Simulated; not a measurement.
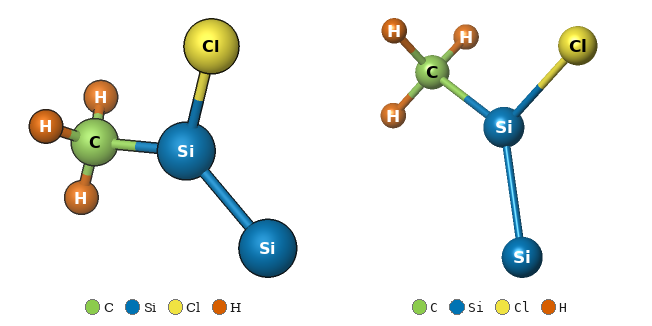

Two views of one molecule.

> Which formula does it have?

CH₃ClSi₂, 7 atoms: 1 carbon, 3 hydrogen, 1 chlorine and 2 silicon.

> Count the bonded pairs by element.

3 C–H, 1 C–Si, 1 Si–Si, 1 Cl–Si. Sticks follow a distance rule.

More results for the same structure follow; atom numbers are the same in all pictures, views and colours differ. Computed geometry: PBE0-D4/def2-TZVP optimisation. No frequency run is at hand to confirm it as a minimum.

**Geometry**

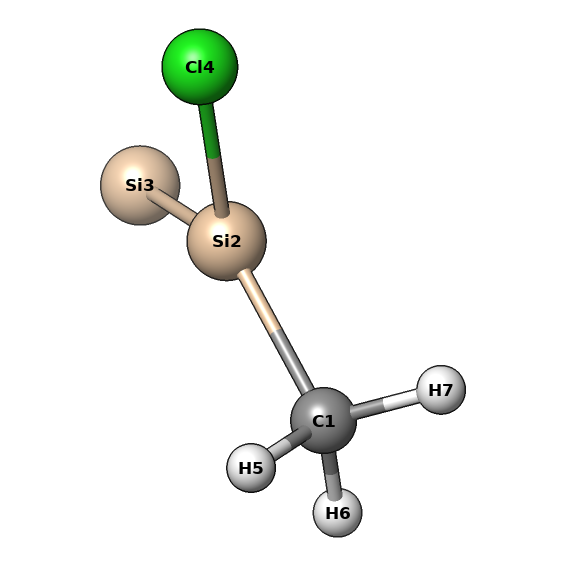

No frequency run is at hand to confirm it as a minimum.

> How are the neighbours of atom 2 arranged?

Si2 has 3 neighbours (C1 at 1.86, Si3 at 2.21, Cl4 at 2.06 Å); the arrangement is trigonal planar.

> What is the geometry at C1?

C1 has 4 neighbours (Si2 at 1.86, H5 at 1.09, H6 at 1.09, H7 at 1.09 Å); the arrangement is tetrahedral.

**Dipole moment**

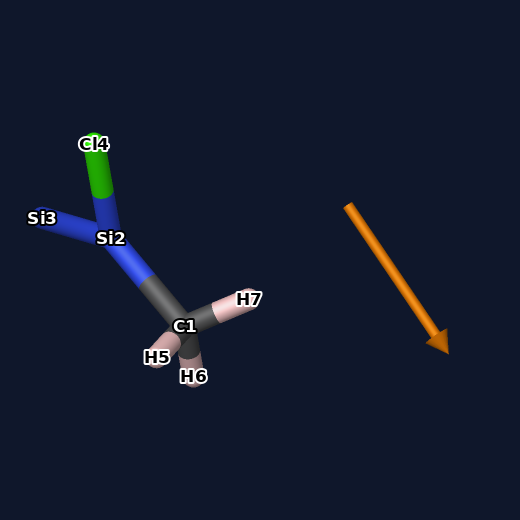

The arrow beside the molecule shows the direction of the dipole moment, from the negative to the positive end (its length means nothing). No frequency run is at hand to confirm it as a minimum. Level of theory: RKS PBE0-D4/def2-TZVP.

> How large is the dipole moment?

2.01 D; it points from the side of Cl4 to the side of H6 (the outermost atoms at the two ends).

**Electronic properties**

No frequency run is at hand to confirm it as a minimum. Properties computed with RKS PBE0-D4/def2-TZVPP.

Predict the main results.

- HOMO energy (Kohn–Sham orbital): −5.56 eV
- LUMO energy (Kohn–Sham orbital): −3.49 eV
- HOMO–LUMO gap: 2.06 eV
- dispersion correction: −17.9 kJ/mol

**Charges**

The questions are on Mulliken charges. No frequency run is at hand to confirm it as a minimum. Level of theory: RKS PBE0-D4/def2-TZVP.

> Which atom carries the highest charge (most positive or least negative)?

Si2 (0.26 e).

> And the lowest?

C1 (−0.47 e).

List the Mulliken charges.

```
atom  value (e)
  C1      −0.47
 Si2       0.26
 Si3      −0.03
 Cl4      −0.22
  H5       0.16
  H6       0.15
  H7       0.16
```

Mulliken values depend strongly on the basis set and can even reverse the polarity of a bond.

Wall times with 7 atoms in the input: PBE0-D4/def2-TZVPP, 4 s; PBE0-D4/def2-TZVP, 38 s. They ran on 2 threads of AMD EPYC 7B13. Launch command: `dft run in.yaml --threads 2 --pin off --events-out ev --progress --plain --max-ram 4352MiB`. Each time covers all that its run computed. The hosts were shared, so the times are rough. The program was a development build.
